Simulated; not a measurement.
# Simulated STM of 1 layer of NaI on W(100), part 3 of 3

What would an STM show on 1 layer of NaI on W(100) at several biases?

Plane-wave DFT, PBE-D3(BJ), built-in PAW (the session's first sound run).

So far, work function, upper face (eV): step 2 (relaxing the slab, PBE D3(BJ)) 2.53; step 3 (band densities for the images, PBE D3(BJ)) 2.54; step 4 (another functional: hamiltonian.xc = "lda") 2.85.

### 5. Another functional: hamiltonian.xc = "r2scan"

This step: plane-wave DFT, r2SCAN, built-in PAW; Tersoff-Hamann images, but for the change named below.

The geometry is kept and the functional is r2SCAN; other changes against the main runs: but for the change named below files, cutoff 420 → 500 and no dispersion term, which doesn't act on the electrons.

input.yaml reads:

```yaml
crystal:
  lattice:
    - [4.57498087, 0.0, 0.0]
    - [0.0, 4.57498087, 0.0]
    - [0.0, 0.0, 24.34]
  atoms:
    - { symbol: W, position: [0.0, 0.5, 0.3492193919] }
    - { symbol: W, position: [0.5, 0.0, 0.3492193919] }
    - { symbol: W, position: [0.0, 0.0, 0.4141331142] }
    - { symbol: W, position: [0.5, 0.5, 0.4141331142] }
    - { symbol: W, position: [0.0, 0.5, 0.4809437396] }
    - { symbol: W, position: [0.5, 0.0, 0.4809437396] }
    - { symbol: W, position: [0.0, 0.0, 0.5341145745] }
    - { symbol: W, position: [0.5, 0.5, 0.5388070956] }
    - { symbol: I, position: [0.5, 0.5, 0.6605095006] }
    - { symbol: Na, position: [0.0, 0.0, 0.6613081749] }
kpoints:
  mp_grid: { grid: [14, 14, 1] }
hamiltonian:
  xc: r2scan
scf:
  occupations: { method: fermi_dirac, width: 0.05 }
  convergence: { dr2_threshold: 1.0e-09 }
  n_extra_bands: 22
efield:
  axis: 3
  dipole_correction: true
  ramp_position: 0.97
  ramp_width: 0.06
output:
  band_densities: [{ e_range: [-0.4, 0] }, { e_range: [0, 0.4] }]
  write_potential: true
  write_density: true
  volumetric_format: npy
```

Command:

```bash
$ dft run input.yaml --threads 4 --pin off --max-ram 6144MiB --backend cpu --events-out ev --progress --plain --runs-dir out
```

Numbers of over 12 decimals in the logs are rounded to 6 here.

What it wrote:

```text
[...]
Crystal: 10 atoms, lattice volume = 509.447 Å³
Basis set: ecut = 500 eV, 12997 PW (Γ), exchange–correlation on 144×144×720 points (64 copies of the dense FFT grid, shifted against one another)
Bands: 91, of which v1, the nominal top of the filled ones, is band 69 counted from 1 (68 counted from 0)
Symmetry: 8 space group operations
[...]
k-points: 36 of 196
[...]
SCF iter   1: F=—  HF=-92186.242819 eV  |F-HF|=—  |Δ(HF+E_count)|=         —  Δρ=1.02e-2  dr2=5.69e0  dr2_τ=4.02e-1  ethr=1.77e-3  p=0.230 e·Å  D=8.15e-2 V/Å  ΔV_dip=-1.98 eV  dr2_dipole=8.32e-1  V_vac-E_F(+/−)=2.68/4.66 eV  ⟨swp⟩=7.6  Hψ=13634  notcnv=0  defer=140
[...]
SCF iter  12: F=-92185.953247 eV  HF=-92185.953247 eV  |F-HF|=1.09e-9  |Δ(HF+E_count)|=   2.74e-9  Δρ=2.43e-7  dr2=5.83e-10  dr2_τ=2.28e-11  ethr=1.00e-12  p=0.203 e·Å  D=7.20e-2 V/Å  ΔV_dip=-1.75 eV  dr2_dipole=1.46e-10  V_vac-E_F(+/−)=2.33/4.08 eV  ⟨swp⟩=14.6  Hψ=15875  notcnv=0
SCF 1 converged in 12 iterations: F = -92185.953247 eV  dr2 = 5.83e-10
[...]
SCF converged after 12 iterations
Free energy (F): -92185.953247 eV
[...]
Internal energy: -92185.866548 eV  (E = F + TS)
E sigma→0 (E₀):  -92185.909898 eV
Entropy (-TS):   -0.086698 eV (-8.670 meV/atom)
Fermi energy:    4.390897 eV
Dipole field:    D = 0.072008 V/Å  (p = 0.202731 e·Å, saw-weighted, corrected)
Work function:   Φ+ = 2.3271 eV   Φ− = 4.0798 eV
[...]
--- Band table (eV; the first three rows and the last of 36) ---
  k-point 0: bands = [... 65 lower, 4.1163, 4.1163, 4.1483, 4.2749, 5.0322, 5.3485, 5.3485, 5.7724, ... 18 higher]
  k-point 1: bands = [... 65 lower, 4.0585, 4.1896, 4.2606, 4.3077, 4.8907, 5.3884, 5.5568, 5.6381, ... 18 higher]
  k-point 2: bands = [... 65 lower, 4.0612, 4.2359, 4.3344, 4.5013, 4.8776, 5.1312, 5.4276, 5.5738, ... 18 higher]
  k-point 35: bands = [... 65 lower, 3.9331, 3.9346, 3.9346, 4.1505, 4.6317, 4.8295, 5.4255, 5.5554, ... 18 higher]
--- Band densities, each state counted as filled ---
  window                                       electrons  max residual (eV)  cut levels
  e_range: [-0.4, 0]                            5.591837             4.3e-6           0
  e_range: [0, 0.4]                             3.479592             2.5e-5           0
```

Elapsed: 2.3 min, on 4 threads of Arm Neoverse V1, shared host; peak memory 3.5 GiB; 9.2 min of CPU time.

This step gave:

```yaml
energy_at_zero_smearing: -92185.9099 eV
work_function_upper_face: 2.327 eV
work_function_lower_face: 4.080 eV
dipole_along_the_normal: 0.2027 e·Å
decay_constant_at_minus_0p4_v: 0.8008 Å⁻¹
decay_constant_at_plus_0p4_v: 0.7739 Å⁻¹
step_between_the_vacuum_levels: -1.753 eV
```

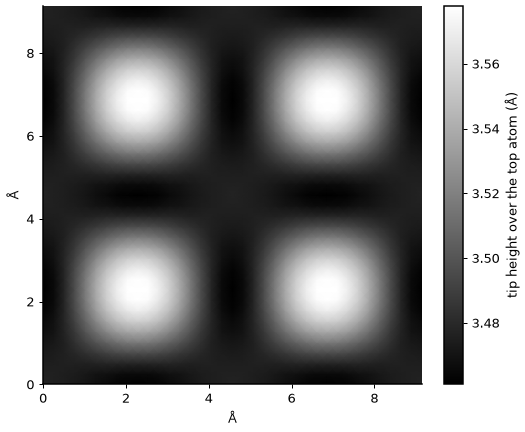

Tip height over the top atom over a1 and a2. Constant current at the density 4.002e-05 e/Å^3, sample bias -0.4 V. The cell is repeated, with its origin at the lower left corner.

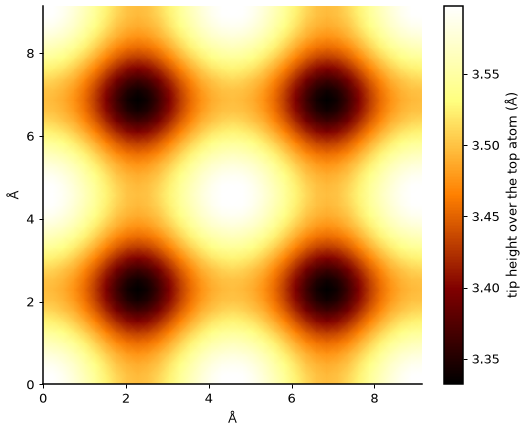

Tip height over the top atom over a1 and a2. Constant current at the density 3.616e-05 e/Å^3, sample bias +0.4 V. The cell is repeated, with its origin at the lower left corner.

The work function comes to 2.33 eV, -0.22 eV from the first level.

### 6. The same run with other settings

This step: plane-wave DFT, PBE-D3(BJ), built-in PAW; Tersoff-Hamann images.

A run with a changed input: it repeats the earlier run that gave the images with kpoints.mp_grid.grid from [14, 14, 1] to [4, 4, 1]; its output block differs too.

input.yaml: that of step 5 with these lines changed.

```diff
@@ -17,5 +17,6 @@
 kpoints:
-  mp_grid: { grid: [14, 14, 1] }
+  mp_grid: { grid: [4, 4, 1] }
 hamiltonian:
-  xc: r2scan
+  xc: pbe
+  dispersion: d3bj
 scf:
```

What it wrote:

```text
[...]
Crystal: 10 atoms, lattice volume = 509.447 Å³
Basis set: ecut = 420 eV, 9961 PW (Γ)
Bands: 91, of which v1, the nominal top of the filled ones, is band 69 counted from 1 (68 counted from 0)
Symmetry: 8 space group operations
[...]
k-points: 6 of 16
[...]
SCF iter   1: F=—  HF=-92073.829958 eV  |F-HF|=—  |Δ(HF+E_count)|=         —  Δρ=9.23e-3  dr2=7.54e0  ethr=1.77e-3  p=0.230 e·Å  D=8.15e-2 V/Å  ΔV_dip=-1.98 eV  dr2_dipole=2.02e0  V_vac-E_F(+/−)=2.62/4.60 eV  ⟨swp⟩=7.8  Hψ=2271  notcnv=0  defer=23
[...]
SCF iter  12: F=-92073.574309 eV  HF=-92073.574309 eV  |F-HF|=7.86e-10  |Δ(HF+E_count)|=   9.14e-9  Δρ=2.39e-7  dr2=6.49e-10  ethr=1.00e-12  p=0.191 e·Å  D=6.77e-2 V/Å  ΔV_dip=-1.65 eV  dr2_dipole=1.68e-11  V_vac-E_F(+/−)=2.59/4.24 eV  ⟨swp⟩=13.7  Hψ=2203  notcnv=0
[...]
SCF 1 converged in 12 iterations: F = -92073.574309 eV  dr2 = 6.49e-10
[...]
SCF converged after 12 iterations
Free energy (F): -92073.574309 eV
[...]
Internal energy: -92073.441309 eV  (E = F + TS)
E sigma→0 (E₀):  -92073.507809 eV
Entropy (-TS):   -0.133000 eV (-13.300 meV/atom)
Fermi energy:    4.256153 eV
Dipole field:    D = 0.067734 V/Å  (p = 0.190696 e·Å, saw-weighted, corrected)
Work function:   Φ+ = 2.5913 eV   Φ− = 4.2399 eV
[...]
--- Band table (eV; the first three rows and the last of 6) ---
  k-point 0: bands = [... 65 lower, 3.9730, 4.1061, 4.1061, 4.1720, 4.9882, 5.2708, 5.2708, 5.6885, ... 18 higher]
  k-point 1: bands = [... 65 lower, 4.0295, 4.1295, 4.2711, 4.3094, 4.4972, 4.8620, 4.9927, 5.0942, ... 18 higher]
  k-point 2: bands = [... 65 lower, 3.5622, 3.6267, 4.0317, 4.2505, 4.2894, 4.3816, 4.4640, 4.9941, ... 18 higher]
  k-point 5: bands = [... 65 lower, 3.9093, 3.9093, 3.9388, 4.1687, 4.5238, 4.7993, 5.3005, 5.4611, ... 18 higher]
--- Band densities, each state counted as filled ---
  window                                       electrons  max residual (eV)  cut levels
  e_range: [-0.4, 0]                            7.625000             3.3e-6           0
  e_range: [0, 0.4]                             2.875000             5.1e-5           0
```

Wall time 9.7 s (4 threads); peak memory 1.2 GiB.

| quantity | this run | earlier run | difference |
| --- | --- | --- | --- |
| work function, upper face (eV) | 2.591 | 2.544 | 0.047 |
| work function, lower face (eV) | 4.240 | 4.131 | 0.11 |
| dipole along the normal (e·Å) | 0.1907 | 0.1836 | 0.0071 |
| decay constant at -0.4 V (Å⁻¹) | 0.8045 | 0.7968 | 0.0077 |
| corrugation at -0.4 V, setpoint from 3.5 Å (Å) | 0.1344 | 0.1382 | -0.0038 |
| decay constant at +0.4 V (Å⁻¹) | 0.8228 | 0.7803 | 0.043 |
| corrugation at +0.4 V, setpoint from 3.5 Å (Å) | 0.1460 | 0.2005 | -0.055 |

What moves beyond 0.01 in its unit (for the dipole 0.5 % and 5e-5 e·Å, for corrugations under 0.1 Å a tenth of their size): work function, lower face (+0.109 eV), dipole along the normal (+0.0071 e·Å), corrugation at +0.4 V, setpoint from 3.5 Å (-0.0545 Å), work function, upper face (+0.0473 eV) and decay constant at +0.4 V (+0.0425 Å⁻¹).

The change shows in the results, which are not taken further.

### 7. The same run with other settings

Another changed input: it repeats the earlier run that gave the images with accuracy to low and scf.n_extra_bands from 22 to 4; its output block differs too.

input.yaml: that of step 6 with these lines changed.

```diff
@@ -17,3 +17,3 @@
 kpoints:
-  mp_grid: { grid: [4, 4, 1] }
+  mp_grid: { grid: [14, 14, 1] }
 hamiltonian:
@@ -24,3 +24,3 @@
   convergence: { dr2_threshold: 1.0e-09 }
-  n_extra_bands: 22
+  n_extra_bands: 4
 efield:
@@ -35 +35,2 @@
   volumetric_format: npy
+accuracy: low
```

What it wrote:

```text
[...]
Crystal: 10 atoms, lattice volume = 509.447 Å³
Basis set: ecut = 420 eV, 9961 PW (Γ)
Bands: 73, of which v1, the nominal top of the filled ones, is band 69 counted from 1 (68 counted from 0)
Symmetry: 8 space group operations
[...]
k-points: 36 of 196
[...]
SCF iter   1: F=—  HF=-92073.833525 eV  |F-HF|=—  |Δ(HF+E_count)|=         —  Δρ=8.63e-3  dr2=5.43e0  ethr=1.77e-3  p=0.230 e·Å  D=8.15e-2 V/Å  ΔV_dip=-1.98 eV  dr2_dipole=1.21e0  V_vac-E_F(+/−)=2.54/4.52 eV  ⟨swp⟩=9.0  Hψ=12279  notcnv=0
[...]
SCF iter  11: F=-92073.594193 eV  HF=-92073.594193 eV  |F-HF|=8.73e-11  |Δ(HF+E_count)|=   5.70e-9  Δρ=2.77e-7  dr2=5.79e-10  ethr=1.00e-12  p=0.184 e·Å  D=6.52e-2 V/Å  ΔV_dip=-1.59 eV  dr2_dipole=6.72e-12  V_vac-E_F(+/−)=2.54/4.13 eV  ⟨swp⟩=3.5  Hψ=9022  notcnv=0
[...]
SCF 1 converged in 11 iterations: F = -92073.594193 eV  dr2 = 5.79e-10
[...]
NSCF: frozen V_eff on 36 k-points
efield: sawtooth ramp at fractional position 0.9700 (kept from the solve that this one continues, or follows in the run), width 0.0600; the density the first Hamiltonian is built on has a dipole p = 0.184 e·Å; the dipole correction subtracts the counter field D = 6.52e-2 V/Å, which shifts the + side's vacuum level by -1.59 eV against the − side's; the planar-averaged density in the ramp window peaks in size at 5.9e-6 e/Å³
[...]
SCF converged after 11 iterations
Free energy (F): -92073.594193 eV
[...]
Internal energy: -92073.498198 eV  (E = F + TS)
E sigma→0 (E₀):  -92073.546196 eV
Entropy (-TS):   -0.095995 eV (-9.599 meV/atom)
Fermi energy:    4.327618 eV
Dipole field:    D = 0.065211 V/Å  (p = 0.183593 e·Å, saw-weighted, corrected)
Work function:   Φ+ = 2.5440 eV   Φ− = 4.1313 eV
[...]
--- Band table (eV; the first three rows and the last of 36) ---
  k-point 0: bands = [... 65 lower, 4.0028, 4.1155, 4.1155, 4.1568, 4.9960, 5.2814, 5.2814, 5.6932]
  k-point 1: bands = [... 65 lower, 3.9898, 4.1264, 4.1392, 4.2603, 4.8421, 5.3142, 5.4884, 5.5510]
  k-point 2: bands = [... 65 lower, 4.0337, 4.1554, 4.2460, 4.4459, 4.7996, 5.0638, 5.3360, 5.4658]
  k-point 35: bands = [... 65 lower, 3.9225, 3.9225, 3.9376, 4.1553, 4.5328, 4.8104, 5.3189, 5.4597]
--- Band densities, each state counted as filled ---
  window                                       electrons  max residual (eV)  cut levels
  e_range: [-0.4, 0]                            6.367347             2.2e-6           0
  e_range: [0, 0.4]                             3.316327             4.2e-6           0
```

Elapsed: 1.7 min, on 4 threads; peak memory 2 GiB; 6.6 min of CPU time.

| quantity | this run | earlier run | difference |
| --- | --- | --- | --- |
| work function, upper face (eV) | 2.544 | 2.544 | 7.2e-6 |
| work function, lower face (eV) | 4.131 | 4.131 | -7.9e-6 |
| dipole along the normal (e·Å) | 0.1836 | 0.1836 | -1.7e-6 |
| decay constant at -0.4 V (Å⁻¹) | 0.7968 | 0.7968 | 7.0e-7 |
| corrugation at -0.4 V, setpoint from 3.5 Å (Å) | 0.1382 | 0.1382 | -2.3e-8 |
| decay constant at +0.4 V (Å⁻¹) | 0.7802 | 0.7803 | -1.6e-6 |
| corrugation at +0.4 V, setpoint from 3.5 Å (Å) | 0.2005 | 0.2005 | 4.0e-6 |

Nothing in the table moves by 0.01 in its unit (for the dipole 0.5 % and 5e-5 e·Å).

The change did no harm here.

### 8. What came out

```json
{
 "work function": "2.54 eV",
 "filled states, sample bias -0.05 V, setpoint the mean density at 3.5 Å": "corrugation 0.17 Å, highest over Na",
 "filled states, sample bias -0.4 V, setpoint the mean density at 3.5 Å": "corrugation 0.14 Å, highest over I",
 "filled states, sample bias -1.2 V, setpoint the mean density at 3.5 Å": "corrugation 0.16 Å, highest over I",
 "empty states, sample bias +0.05 V, setpoint the mean density at 3.5 Å": "corrugation 0.10 Å, highest over I",
 "empty states, sample bias +0.4 V, setpoint the mean density at 3.5 Å": "corrugation 0.20 Å, highest over Na",
 "empty states, sample bias +1.2 V, setpoint the mean density at 3.5 Å": "corrugation 0.45 Å, highest over Na"
}
```

In words: The bright spots lie over Na or, by bias and height, over I in the filled states and over I or, by bias and height, over Na in the empty states, with corrugations from 0.10 to 0.45 Å. Between 3 and 5 Å the density falls as exp(−2κz) with κ from 0.73 to 0.83 Å⁻¹, so the current drops by a factor of 4.3 to 5.3 per ångström. Windows of 0.1 eV or less hold few states of the mesh, so their images are sensitive to sampling. The Tersoff-Hamann model takes an s-wave tip and leaves out forces between tip and sample. The metal is strained in the plane to fit the layer, and one registry was run. Spin-orbit coupling is left out, which matters for the bands of elements this heavy.

[Logs are printed without paths, hosts, clocks, repeated set-up lines and the standing remarks that a program may print on its own settings, such as how far it seeks lower states.]

[Hosts, paths, dates, database ids (printed as entryN), source tags and the programs' standing remarks are cut or masked in the printed files.]
